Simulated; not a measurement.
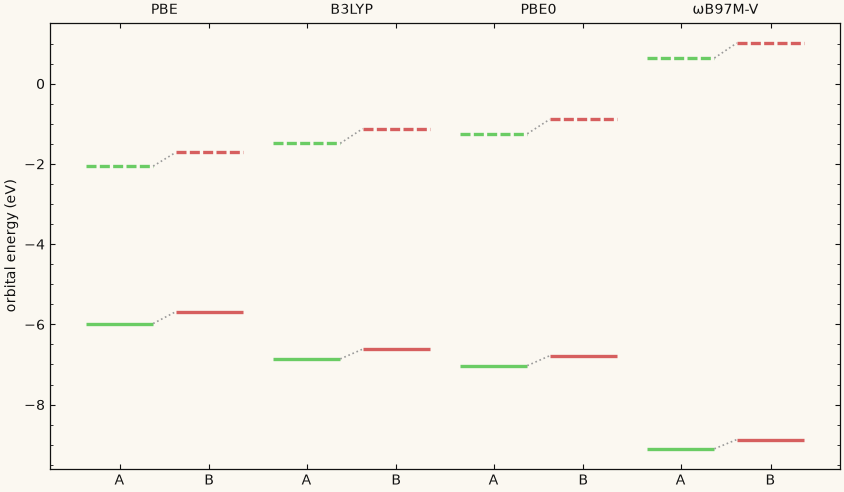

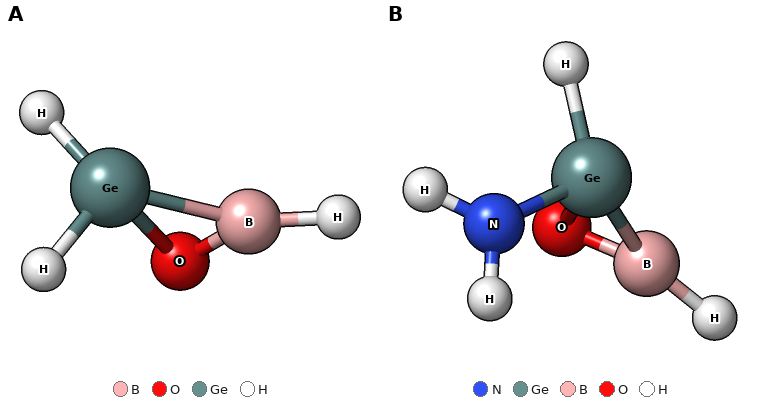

One change: A, BGeH₃O (SMILES [BH]1[O][GeH2]1), becomes B, BGeNH₄O (SMILES [NH2][Ge@H]1[BH][O]1). H on Ge is replaced by NH₂. HOMO (solid) and LUMO (dashed) computed in def2-TZVPP at PBE0-D4/def2-TZVP geometries, both minima by their frequencies, gas phase. Empty levels above zero depend strongly on the basis.

Question: What does the change do to HOMO and LUMO?

Answer: PBE: the HOMO rises by 0.29 eV, the LUMO rises by 0.34 eV, and the separation goes from 3.92 to 3.97 eV. B3LYP: the HOMO rises by 0.24 eV, the LUMO rises by 0.37 eV, and the separation goes from 5.37 to 5.50 eV. PBE0: the HOMO rises by 0.25 eV, the LUMO rises by 0.36 eV, and the separation goes from 5.78 to 5.89 eV. ωB97M-V: the HOMO rises by 0.23 eV, the LUMO rises by 0.38 eV, and the separation goes from 9.74 to 9.88 eV.

Question: Do the functionals agree on the effect?

Answer: They agree on the direction for both levels; the HOMO shift lies between 0.23 and 0.29 eV and the LUMO shift between 0.34 and 0.38 eV, while the separations themselves differ by up to 5.9 eV between functionals.
